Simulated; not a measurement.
# 1T-BiTeI bilayer, like faces together: how its atoms lie

1T-BiTeI bilayer, like faces together; a = 4.375 Å in the plane. Cell and atoms were relaxed with r²SCAN with D4 dispersion.

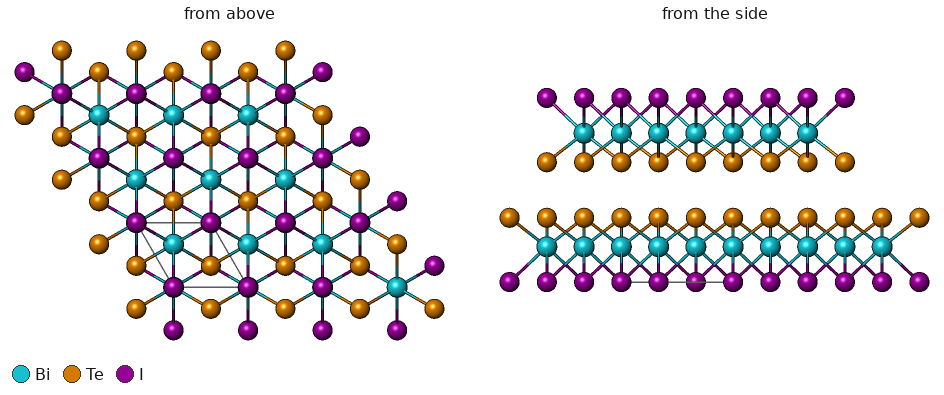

Two layers lie on one another. The gap between them, from the highest nuclei of one to the lowest of the next, measures 3.26 Å, and no bonds cross it. The closest atoms on its two sides are 4.12 Å apart. Around each Bi lie three Te and three I, at the corners of a distorted octahedron, 3.05–3.27 Å away. Seen from above, the upper and lower neighbours of Bi show at different places, turned by about 60°, which tells the octahedron from a prism.

Cost of the run (cell relaxation, r2SCAN-D4, BiTeI, 6 atoms, k-mesh 12×12×1, cutoff 500 eV): 3.1 min of wall time on 8 threads of Arm Neoverse V2, shared host.
